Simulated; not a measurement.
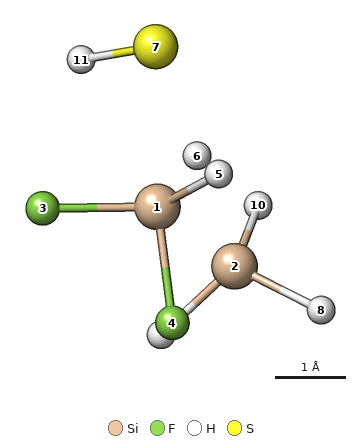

Fig. 1: The structure as given in the input (ball-and-stick view, seen at a tilt; atoms are numbered from 1 in the order of the input). Bond lengths as drawn: F–Si 1.66 to 1.70 Å, H–S 1.37 Å and H–Si 1.49 to 1.51 Å.

## Molecular dynamics of Si2H6SF2 (part 1 of 5)

Si2H6SF2, computed with RKS PBE/cc-pVDZ.

It belongs to a series of runs on one base structure; here: dynamics from the highest image of the converged band. Figures and captions count atoms from 1; the log counts them from 0 in places.

Output:
```
Engine: dft, x86_64-unknown-linux-gnu
Functional definition: PBE
  parameter kappa = 0.804
  parameter beta = 0.06672455060314922
  exchange = pbe_x(kappa = kappa, mu = beta*pi^2/3)
  correlation = pbe_c(beta = beta)
1347 factors; their error is unknown
mean field evaluation 1: about -32101.8669 eV, gradient 4.2e1 eV
mean field evaluation 2: about -32092.0141 eV, gradient 9.1e1 eV
mean field evaluation 4: about -32104.9377 eV, gradient 4.9e0 eV
mean field evaluation 8: about -32104.9572 eV, gradient 9.9e-2 eV
mean field evaluation 16: about -32104.9572 eV, gradient 5.6e-5 eV
mean field -32104.95723629 eV, -1179.8354169122 hartree, gradient 5.6e-5 eV, S^2 0.000000; 0 other end points of the search recorded, 0 dependent functions left out
the calculation of the forces begins
reference -32104.95727536 eV, -1179.8354183478 hartree; 34, 34 occupied and 78, 78 virtual orbitals, 1347 factors
md step     0: t =     0.00 fs  T =   300.0 K  F+E_penalty+E_count = -32104.95723629 eV  E_kin = 0.349002 eV  conserved = -32104.60823430 eV  (27 SCF iters)
these checks for a lower state are left out or cut short: starts, cluster_reference, orbital_swaps, neighbouring_geometries, increment
1347 factors; their error is unknown
mean field -32104.95295357 eV, -1179.8352595251 hartree, gradient 1.9e-5 eV, S^2 0.000000; 0 other end points of the search recorded, 0 dependent functions left out
the calculation of the forces begins
reference -32104.95299258 eV, -1179.8352609587 hartree; 34, 34 occupied and 78, 78 virtual orbitals, 1347 factors
md step     1: t =     0.50 fs  T =   296.3 K  F+E_penalty+E_count = -32104.95295357 eV  E_kin = 0.344737 eV  conserved = -32104.60821677 eV  (30 SCF iters)
[... from here on the SCF iterations and repeated set-up lines of each step are left out, up to the last step ...]
md step     2: t =     1.00 fs  T =   285.8 K  F+E_penalty+E_count = -32104.94061739 eV  E_kin = 0.332492 eV  conserved = -32104.60812528 eV  (30 SCF iters)
md step     3: t =     1.50 fs  T =   269.7 K  F+E_penalty+E_count = -32104.92174910 eV  E_kin = 0.313779 eV  conserved = -32104.60797021 eV  (30 SCF iters)
md step     4: t =     2.00 fs  T =   250.2 K  F+E_penalty+E_count = -32104.89886004 eV  E_kin = 0.291084 eV  conserved = -32104.60777598 eV  (30 SCF iters)
md step     5: t =     2.50 fs  T =   229.9 K  F+E_penalty+E_count = -32104.87505667 eV  E_kin = 0.267478 eV  conserved = -32104.60757893 eV  (30 SCF iters)
md step     6: t =     3.00 fs  T =   211.5 K  F+E_penalty+E_count = -32104.85346789 eV  E_kin = 0.246048 eV  conserved = -32104.60741978 eV  (30 SCF iters)
md step     7: t =     3.50 fs  T =   197.1 K  F+E_penalty+E_count = -32104.83661477 eV  E_kin = 0.229283 eV  conserved = -32104.60733216 eV  (30 SCF iters)
md step     8: t =     4.00 fs  T =   187.9 K  F+E_penalty+E_count = -32104.82589209 eV  E_kin = 0.218560 eV  conserved = -32104.60733227 eV  (30 SCF iters)
md step     9: t =     4.50 fs  T =   183.9 K  F+E_penalty+E_count = -32104.82131863 eV  E_kin = 0.213905 eV  conserved = -32104.60741375 eV  (30 SCF iters)
md step    10: t =     5.00 fs  T =   184.0 K  F+E_penalty+E_count = -32104.82163217 eV  E_kin = 0.214082 eV  conserved = -32104.60755054 eV  (30 SCF iters)
md step    11: t =     5.50 fs  T =   186.5 K  F+E_penalty+E_count = -32104.82468736 eV  E_kin = 0.216981 eV  conserved = -32104.60770616 eV  (30 SCF iters)
md step    12: t =     6.00 fs  T =   189.3 K  F+E_penalty+E_count = -32104.82801703 eV  E_kin = 0.220172 eV  conserved = -32104.60784474 eV  (30 SCF iters)
md step    13: t =     6.50 fs  T =   190.4 K  F+E_penalty+E_count = -32104.82938815 eV  E_kin = 0.221447 eV  conserved = -32104.60794125 eV  (30 SCF iters)
md step    14: t =     7.00 fs  T =   188.5 K  F+E_penalty+E_count = -32104.82721369 eV  E_kin = 0.219231 eV  conserved = -32104.60798223 eV  (30 SCF iters)
md step    15: t =     7.50 fs  T =   182.9 K  F+E_penalty+E_count = -32104.82077056 eV  E_kin = 0.212803 eV  conserved = -32104.60796721 eV  (30 SCF iters)
md step    16: t =     8.00 fs  T =   173.9 K  F+E_penalty+E_count = -32104.81022526 eV  E_kin = 0.202321 eV  conserved = -32104.60790401 eV  (30 SCF iters)
md step    17: t =     8.50 fs  T =   162.2 K  F+E_penalty+E_count = -32104.79652201 eV  E_kin = 0.188717 eV  conserved = -32104.60780528 eV  (30 SCF iters)
md step    18: t =     9.00 fs  T =   149.1 K  F+E_penalty+E_count = -32104.78118793 eV  E_kin = 0.173502 eV  conserved = -32104.60768582 eV  (28 SCF iters)
md step    19: t =     9.50 fs  T =   136.3 K  F+E_penalty+E_count = -32104.76609879 eV  E_kin = 0.158538 eV  conserved = -32104.60756111 eV  (27 SCF iters)
md step    20: t =    10.00 fs  T =   125.3 K  F+E_penalty+E_count = -32104.75322948 eV  E_kin = 0.145783 eV  conserved = -32104.60744619 eV  (27 SCF iters)
md step    21: t =    10.50 fs  T =   117.8 K  F+E_penalty+E_count = -32104.74440476 eV  E_kin = 0.137049 eV  conserved = -32104.60735567 eV  (24 SCF iters)
md step    22: t =    11.00 fs  T =   115.0 K  F+E_penalty+E_count = -32104.74106256 eV  E_kin = 0.133760 eV  conserved = -32104.60730220 eV  (24 SCF iters)
md step    23: t =    11.50 fs  T =   117.6 K  F+E_penalty+E_count = -32104.74405340 eV  E_kin = 0.136759 eV  conserved = -32104.60729423 eV  (24 SCF iters)
md step    24: t =    12.00 fs  T =   125.6 K  F+E_penalty+E_count = -32104.75350598 eV  E_kin = 0.146172 eV  conserved = -32104.60733415 eV  (24 SCF iters)
md step    25: t =    12.50 fs  T =   138.7 K  F+E_penalty+E_count = -32104.76878737 eV  E_kin = 0.161369 eV  conserved = -32104.60741804 eV  (24 SCF iters)
md step    26: t =    13.00 fs  T =   155.6 K  F+E_penalty+E_count = -32104.78856884 eV  E_kin = 0.181033 eV  conserved = -32104.60753551 eV  (27 SCF iters)
md step    27: t =    13.50 fs  T =   174.8 K  F+E_penalty+E_count = -32104.81099146 eV  E_kin = 0.203320 eV  conserved = -32104.60767190 eV  (27 SCF iters)
md step    28: t =    14.00 fs  T =   194.3 K  F+E_penalty+E_count = -32104.83390101 eV  E_kin = 0.226091 eV  conserved = -32104.60781016 eV  (27 SCF iters)
md step    29: t =    14.50 fs  T =   212.5 K  F+E_penalty+E_count = -32104.85511766 eV  E_kin = 0.247184 eV  conserved = -32104.60793404 eV  (27 SCF iters)
md step    30: t =    15.00 fs  T =   227.5 K  F+E_penalty+E_count = -32104.87270264 eV  E_kin = 0.264675 eV  conserved = -32104.60802814 eV  (27 SCF iters)
md step    31: t =    15.50 fs  T =   238.2 K  F+E_penalty+E_count = -32104.88520419 eV  E_kin = 0.277125 eV  conserved = -32104.60807922 eV  (27 SCF iters)
md step    32: t =    16.00 fs  T =   243.9 K  F+E_penalty+E_count = -32104.89186447 eV  E_kin = 0.283787 eV  conserved = -32104.60807742 eV  (27 SCF iters)
md step    33: t =    16.50 fs  T =   244.8 K  F+E_penalty+E_count = -32104.89276896 eV  E_kin = 0.284750 eV  conserved = -32104.60801882 eV  (27 SCF iters)
md step    34: t =    17.00 fs  T =   241.5 K  F+E_penalty+E_count = -32104.88890279 eV  E_kin = 0.280996 eV  conserved = -32104.60790724 eV  (27 SCF iters)
md step    35: t =    17.50 fs  T =   235.8 K  F+E_penalty+E_count = -32104.88207293 eV  E_kin = 0.274315 eV  conserved = -32104.60775840 eV  (29 SCF iters)
md step    36: t =    18.00 fs  T =   229.6 K  F+E_penalty+E_count = -32104.87465407 eV  E_kin = 0.267055 eV  conserved = -32104.60759881 eV  (29 SCF iters)
md step    37: t =    18.50 fs  T =   225.0 K  F+E_penalty+E_count = -32104.86916524 eV  E_kin = 0.261703 eV  conserved = -32104.60746255 eV  (29 SCF iters)
md step    38: t =    19.00 fs  T =   223.8 K  F+E_penalty+E_count = -32104.86774295 eV  E_kin = 0.260361 eV  conserved = -32104.60738207 eV  (29 SCF iters)
md step    39: t =    19.50 fs  T =   227.2 K  F+E_penalty+E_count = -32104.87164670 eV  E_kin = 0.264270 eV  conserved = -32104.60737713 eV  (28 SCF iters)
md step    40: t =    20.00 fs  T =   235.1 K  F+E_penalty+E_count = -32104.88095524 eV  E_kin = 0.273507 eV  conserved = -32104.60744840 eV  (29 SCF iters)
md step    41: t =    20.50 fs  T =   246.7 K  F+E_penalty+E_count = -32104.89455826 eV  E_kin = 0.286982 eV  conserved = -32104.60757639 eV  (29 SCF iters)
md step    42: t =    21.00 fs  T =   260.2 K  F+E_penalty+E_count = -32104.91045073 eV  E_kin = 0.302722 eV  conserved = -32104.60772902 eV  (29 SCF iters)
md step    43: t =    21.50 fs  T =   273.7 K  F+E_penalty+E_count = -32104.92622460 eV  E_kin = 0.318353 eV  conserved = -32104.60787133 eV  (29 SCF iters)
md step    44: t =    22.00 fs  T =   285.1 K  F+E_penalty+E_count = -32104.93960459 eV  E_kin = 0.331628 eV  conserved = -32104.60797655 eV  (29 SCF iters)
md step    45: t =    22.50 fs  T =   293.0 K  F+E_penalty+E_count = -32104.94887965 eV  E_kin = 0.340851 eV  conserved = -32104.60802876 eV  (29 SCF iters)
md step    46: t =    23.00 fs  T =   296.7 K  F+E_penalty+E_count = -32104.95315999 eV  E_kin = 0.345135 eV  conserved = -32104.60802481 eV  (29 SCF iters)
md step    47: t =    23.50 fs  T =   296.1 K  F+E_penalty+E_count = -32104.95244457 eV  E_kin = 0.344474 eV  conserved = -32104.60797067 eV  (28 SCF iters)
md step    48: t =    24.00 fs  T =   292.0 K  F+E_penalty+E_count = -32104.94754090 eV  E_kin = 0.339663 eV  conserved = -32104.60787804 eV  (28 SCF iters)
md step    49: t =    24.50 fs  T =   285.5 K  F+E_penalty+E_count = -32104.93988876 eV  E_kin = 0.332127 eV  conserved = -32104.60776145 eV  (28 SCF iters)
md step    50: t =    25.00 fs  T =   278.2 K  F+E_penalty+E_count = -32104.93133301 eV  E_kin = 0.323696 eV  conserved = -32104.60763695 eV  (28 SCF iters)
md step    51: t =    25.50 fs  T =   271.9 K  F+E_penalty+E_count = -32104.92387251 eV  E_kin = 0.316353 eV  conserved = -32104.60751959 eV  (28 SCF iters)
md step    52: t =    26.00 fs  T =   268.2 K  F+E_penalty+E_count = -32104.91940925 eV  E_kin = 0.311985 eV  conserved = -32104.60742385 eV  (28 SCF iters)
md step    53: t =    26.50 fs  T =   268.3 K  F+E_penalty+E_count = -32104.91951233 eV  E_kin = 0.312150 eV  conserved = -32104.60736208 eV  (28 SCF iters)
md step    54: t =    27.00 fs  T =   273.2 K  F+E_penalty+E_count = -32104.92522143 eV  E_kin = 0.317880 eV  conserved = -32104.60734191 eV  (28 SCF iters)
md step    55: t =    27.50 fs  T =   283.3 K  F+E_penalty+E_count = -32104.93691991 eV  E_kin = 0.329554 eV  conserved = -32104.60736572 eV  (28 SCF iters)
md step    56: t =    28.00 fs  T =   298.2 K  F+E_penalty+E_count = -32104.95429563 eV  E_kin = 0.346866 eV  conserved = -32104.60742933 eV  (29 SCF iters)
md step    57: t =    28.50 fs  T =   317.1 K  F+E_penalty+E_count = -32104.97640018 eV  E_kin = 0.368876 eV  conserved = -32104.60752406 eV  (29 SCF iters)
md step    58: t =    29.00 fs  T =   338.8 K  F+E_penalty+E_count = -32105.00178777 eV  E_kin = 0.394151 eV  conserved = -32104.60763652 eV  (29 SCF iters)
md step    59: t =    29.50 fs  T =   361.9 K  F+E_penalty+E_count = -32105.02871432 eV  E_kin = 0.420960 eV  conserved = -32104.60775451 eV  (28 SCF iters)
md step    60: t =    30.00 fs  T =   384.7 K  F+E_penalty+E_count = -32105.05534951 eV  E_kin = 0.447485 eV  conserved = -32104.60786486 eV  (27 SCF iters)
md step    61: t =    30.50 fs  T =   405.8 K  F+E_penalty+E_count = -32105.07998875 eV  E_kin = 0.472033 eV  conserved = -32104.60795609 eV  (27 SCF iters)
md step    62: t =    31.00 fs  T =   424.0 K  F+E_penalty+E_count = -32105.10124377 eV  E_kin = 0.493226 eV  conserved = -32104.60801772 eV  (27 SCF iters)
md step    63: t =    31.50 fs  T =   438.5 K  F+E_penalty+E_count = -32105.11821342 eV  E_kin = 0.510173 eV  conserved = -32104.60804062 eV  (27 SCF iters)
md step    64: t =    32.00 fs  T =   449.2 K  F+E_penalty+E_count = -32105.13062888 eV  E_kin = 0.522611 eV  conserved = -32104.60801780 eV  (28 SCF iters)
md step    65: t =    32.50 fs  T =   456.5 K  F+E_penalty+E_count = -32105.13895439 eV  E_kin = 0.531007 eV  conserved = -32104.60794750 eV  (28 SCF iters)
md step    66: t =    33.00 fs  T =   461.2 K  F+E_penalty+E_count = -32105.14440106 eV  E_kin = 0.536564 eV  conserved = -32104.60783666 eV  (27 SCF iters)
md step    67: t =    33.50 fs  T =   465.1 K  F+E_penalty+E_count = -32105.14880320 eV  E_kin = 0.541101 eV  conserved = -32104.60770264 eV  (27 SCF iters)
md step    68: t =    34.00 fs  T =   470.0 K  F+E_penalty+E_count = -32105.15433027 eV  E_kin = 0.546758 eV  conserved = -32104.60757271 eV  (28 SCF iters)
md step    69: t =    34.50 fs  T =   477.6 K  F+E_penalty+E_count = -32105.16305875 eV  E_kin = 0.555581 eV  conserved = -32104.60747760 eV  (28 SCF iters)
md step    70: t =    35.00 fs  T =   489.2 K  F+E_penalty+E_count = -32105.17650098 eV  E_kin = 0.569060 eV  conserved = -32104.60744129 eV  (28 SCF iters)
md step    71: t =    35.50 fs  T =   505.2 K  F+E_penalty+E_count = -32105.19523685 eV  E_kin = 0.587763 eV  conserved = -32104.60747394 eV  (28 SCF iters)
md step    72: t =    36.00 fs  T =   525.4 K  F+E_penalty+E_count = -32105.21877027 eV  E_kin = 0.611204 eV  conserved = -32104.60756620 eV  (28 SCF iters)
md step    73: t =    36.50 fs  T =   548.4 K  F+E_penalty+E_count = -32105.24566870 eV  E_kin = 0.637974 eV  conserved = -32104.60769431 eV  (28 SCF iters)
md step    74: t =    37.00 fs  T =   572.6 K  F+E_penalty+E_count = -32105.27392747 eV  E_kin = 0.666099 eV  conserved = -32104.60782800 eV  (28 SCF iters)
md step    75: t =    37.50 fs  T =   596.1 K  F+E_penalty+E_count = -32105.30143694 eV  E_kin = 0.693498 eV  conserved = -32104.60793930 eV  (28 SCF iters)
md step    76: t =    38.00 fs  T =   617.5 K  F+E_penalty+E_count = -32105.32641702 eV  E_kin = 0.718407 eV  conserved = -32104.60800954 eV  (27 SCF iters)
md step    77: t =    38.50 fs  T =   635.8 K  F+E_penalty+E_count = -32105.34772131 eV  E_kin = 0.739692 eV  conserved = -32104.60802926 eV  (27 SCF iters)
md step    78: t =    39.00 fs  T =   650.7 K  F+E_penalty+E_count = -32105.36498375 eV  E_kin = 0.756984 eV  conserved = -32104.60799964 eV  (27 SCF iters)
md step    79: t =    39.50 fs  T =   662.5 K  F+E_penalty+E_count = -32105.37861092 eV  E_kin = 0.770682 eV  conserved = -32104.60792866 eV  (26 SCF iters)
md step    80: t =    40.00 fs  T =   672.1 K  F+E_penalty+E_count = -32105.38965856 eV  E_kin = 0.781829 eV  conserved = -32104.60782926 eV  (28 SCF iters)
md step    81: t =    40.50 fs  T =   680.7 K  F+E_penalty+E_count = -32105.39962607 eV  E_kin = 0.791908 eV  conserved = -32104.60771784 eV  (26 SCF iters)
md step    82: t =    41.00 fs  T =   689.9 K  F+E_penalty+E_count = -32105.41020080 eV  E_kin = 0.802590 eV  conserved = -32104.60761106 eV  (26 SCF iters)
md step    83: t =    41.50 fs  T =   701.0 K  F+E_penalty+E_count = -32105.42298943 eV  E_kin = 0.815465 eV  conserved = -32104.60752455 eV  (26 SCF iters)
md step    84: t =    42.00 fs  T =   715.0 K  F+E_penalty+E_count = -32105.43927003 eV  E_kin = 0.831799 eV  conserved = -32104.60747098 eV  (26 SCF iters)
md step    85: t =    42.50 fs  T =   732.7 K  F+E_penalty+E_count = -32105.45980084 eV  E_kin = 0.852344 eV  conserved = -32104.60745663 eV  (26 SCF iters)
md step    86: t =    43.00 fs  T =   754.1 K  F+E_penalty+E_count = -32105.48471976 eV  E_kin = 0.877238 eV  conserved = -32104.60748211 eV  (26 SCF iters)
md step    87: t =    43.50 fs  T =   778.8 K  F+E_penalty+E_count = -32105.51354174 eV  E_kin = 0.906000 eV  conserved = -32104.60754177 eV  (27 SCF iters)
md step    88: t =    44.00 fs  T =   806.0 K  F+E_penalty+E_count = -32105.54524921 eV  E_kin = 0.937624 eV  conserved = -32104.60762571 eV  (27 SCF iters)
md step    89: t =    44.50 fs  T =   834.4 K  F+E_penalty+E_count = -32105.57844741 eV  E_kin = 0.970725 eV  conserved = -32104.60772257 eV  (27 SCF iters)
md step    90: t =    45.00 fs  T =   862.8 K  F+E_penalty+E_count = -32105.61155027 eV  E_kin = 1.003730 eV  conserved = -32104.60782061 eV  (27 SCF iters)
md step    91: t =    45.50 fs  T =   889.7 K  F+E_penalty+E_count = -32105.64297099 eV  E_kin = 1.035062 eV  conserved = -32104.60790908 eV  (27 SCF iters)
md step    92: t =    46.00 fs  T =   914.0 K  F+E_penalty+E_count = -32105.67129932 eV  E_kin = 1.063322 eV  conserved = -32104.60797736 eV  (27 SCF iters)
md step    93: t =    46.50 fs  T =   934.8 K  F+E_penalty+E_count = -32105.69546694 eV  E_kin = 1.087450 eV  conserved = -32104.60801667 eV  (27 SCF iters)
md step    94: t =    47.00 fs  T =   951.5 K  F+E_penalty+E_count = -32105.71489523 eV  E_kin = 1.106877 eV  conserved = -32104.60801859 eV  (27 SCF iters)
md step    95: t =    47.50 fs  T =   964.2 K  F+E_penalty+E_count = -32105.72962340 eV  E_kin = 1.121646 eV  conserved = -32104.60797734 eV  (27 SCF iters)
md step    96: t =    48.00 fs  T =   973.5 K  F+E_penalty+E_count = -32105.74038843 eV  E_kin = 1.132496 eV  conserved = -32104.60789231 eV  (27 SCF iters)
md step    97: t =    48.50 fs  T =   980.7 K  F+E_penalty+E_count = -32105.74861626 eV  E_kin = 1.140845 eV  conserved = -32104.60777164 eV  (27 SCF iters)
md step    98: t =    49.00 fs  T =   987.4 K  F+E_penalty+E_count = -32105.75627844 eV  E_kin = 1.148644 eV  conserved = -32104.60763424 eV  (27 SCF iters)
md step    99: t =    49.50 fs  T =   995.5 K  F+E_penalty+E_count = -32105.76559126 eV  E_kin = 1.158084 eV  conserved = -32104.60750681 eV  (27 SCF iters)
md step   100: t =    50.00 fs  T =  1006.7 K  F+E_penalty+E_count = -32105.77859044 eV  E_kin = 1.171171 eV  conserved = -32104.60741964 eV  (27 SCF iters)
md step   101: t =    50.50 fs  T =  1022.3 K  F+E_penalty+E_count = -32105.79666741 eV  E_kin = 1.189271 eV  conserved = -32104.60739676 eV  (28 SCF iters)
md step   102: t =    51.00 fs  T =  1042.5 K  F+E_penalty+E_count = -32105.82020536 eV  E_kin = 1.212759 eV  conserved = -32104.60744679 eV  (27 SCF iters)
md step   103: t =    51.50 fs  T =  1066.7 K  F+E_penalty+E_count = -32105.84844332 eV  E_kin = 1.240883 eV  conserved = -32104.60756040 eV  (26 SCF iters)
md step   104: t =    52.00 fs  T =  1093.3 K  F+E_penalty+E_count = -32105.87962146 eV  E_kin = 1.271909 eV  conserved = -32104.60771239 eV  (26 SCF iters)
md step   105: t =    52.50 fs  T =  1120.5 K  F+E_penalty+E_count = -32105.91136721 eV  E_kin = 1.303497 eV  conserved = -32104.60787019 eV  (26 SCF iters)
md step   106: t =    53.00 fs  T =  1146.0 K  F+E_penalty+E_count = -32105.94119782 eV  E_kin = 1.333195 eV  conserved = -32104.60800323 eV  (26 SCF iters)
md step   107: t =    53.50 fs  T =  1168.1 K  F+E_penalty+E_count = -32105.96699470 eV  E_kin = 1.358904 eV  conserved = -32104.60809080 eV  (26 SCF iters)
md step   108: t =    54.00 fs  T =  1185.6 K  F+E_penalty+E_count = -32105.98733886 eV  E_kin = 1.379215 eV  conserved = -32104.60812352 eV  (26 SCF iters)
md step   109: t =    54.50 fs  T =  1197.9 K  F+E_penalty+E_count = -32106.00166822 eV  E_kin = 1.393565 eV  conserved = -32104.60810282 eV  (26 SCF iters)
md step   110: t =    55.00 fs  T =  1205.3 K  F+E_penalty+E_count = -32106.01026918 eV  E_kin = 1.402232 eV  conserved = -32104.60803753 eV  (26 SCF iters)
md step   111: t =    55.50 fs  T =  1208.8 K  F+E_penalty+E_count = -32106.01414698 eV  E_kin = 1.406207 eV  conserved = -32104.60794020 eV  (26 SCF iters)
md step   112: t =    56.00 fs  T =  1209.4 K  F+E_penalty+E_count = -32106.01482520 eV  E_kin = 1.406999 eV  conserved = -32104.60782640 eV  (26 SCF iters)
md step   113: t =    56.50 fs  T =  1208.9 K  F+E_penalty+E_count = -32106.01410525 eV  E_kin = 1.406394 eV  conserved = -32104.60771160 eV  (26 SCF iters)
md step   114: t =    57.00 fs  T =  1208.8 K  F+E_penalty+E_count = -32106.01381811 eV  E_kin = 1.406208 eV  conserved = -32104.60760992 eV  (27 SCF iters)
md step   115: t =    57.50 fs  T =  1210.4 K  F+E_penalty+E_count = -32106.01559181 eV  E_kin = 1.408058 eV  conserved = -32104.60753367 eV  (27 SCF iters)
md step   116: t =    58.00 fs  T =  1214.7 K  F+E_penalty+E_count = -32106.02065709 eV  E_kin = 1.413166 eV  conserved = -32104.60749061 eV  (27 SCF iters)
md step   117: t =    58.50 fs  T =  1222.5 K  F+E_penalty+E_count = -32106.02972030 eV  E_kin = 1.422237 eV  conserved = -32104.60748346 eV  (27 SCF iters)
md step   118: t =    59.00 fs  T =  1233.9 K  F+E_penalty+E_count = -32106.04291640 eV  E_kin = 1.435407 eV  conserved = -32104.60750969 eV  (27 SCF iters)
md step   119: t =    59.50 fs  T =  1248.4 K  F+E_penalty+E_count = -32106.05984234 eV  E_kin = 1.452279 eV  conserved = -32104.60756298 eV  (27 SCF iters)
md step   120: t =    60.00 fs  T =  1265.3 K  F+E_penalty+E_count = -32106.07965232 eV  E_kin = 1.472017 eV  conserved = -32104.60763529 eV  (27 SCF iters)
```

Time and hardware: the PBE/cc-pVDZ dynamics run behind this (11 atoms in its input) needed 6 min of wall time on 2 threads of AMD EPYC 7B13 (Zen 3), with a peak memory of 0.19 GiB. Command: `dft run input.yaml --threads 2 --pin off --max-ram 3072MiB --backend cpu --events-out ev --progress --plain --runs-dir out`. The host was shared with other jobs. The program was a development build.
